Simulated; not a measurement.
# PtSe₂ and PtTe₂ side by side

PtSe₂ and PtTe₂ in single layers of one structure, both computed with PBE and spin–orbit coupling. They differ in one element alone, Se and Te, which stand in one column of the periodic table. Each panel has its zero at its own valence-band top.

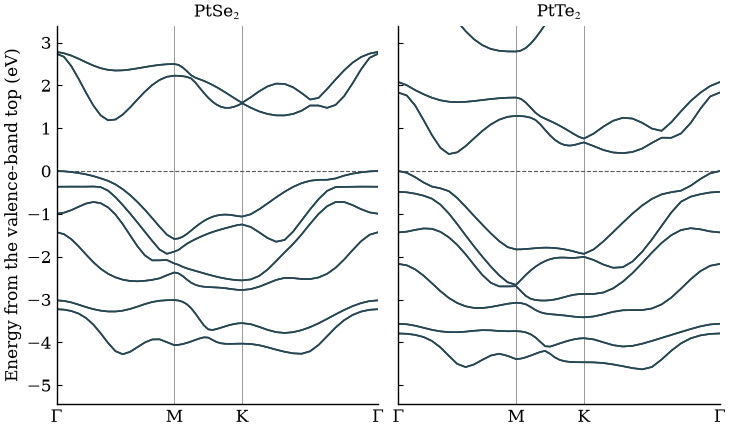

| compound | a (Å) | gap on the path (eV) | kind | valence top | conduction bottom |
| --- | --- | --- | --- | --- | --- |
| PtSe₂ | 3.71 | 1.18 | indirect | Γ | between Γ and M (about 44 % of the way from Γ) |
| PtTe₂ | 4.02 | 0.40 | indirect | Γ | between Γ and M (about 43 % of the way from Γ) |

From PtSe₂ to PtTe₂ the gap falls, from 1.18 to 0.40 eV. Both gaps are indirect on this path. Spin–orbit coupling is included.

What the underlying runs cost (SCF and bands, PBE, spin-orbit, 3 atoms, k-mesh 12×12×1, cutoff 420 eV), on shared hosts:

| formula | hardware | wall time |
| --- | --- | --- |
| PtSe2 | 4 threads of AMD EPYC 7R13 (Zen 3) | 36 s |
| Te2Pt | 2 threads of Arm Neoverse N1 | 5.4 min |
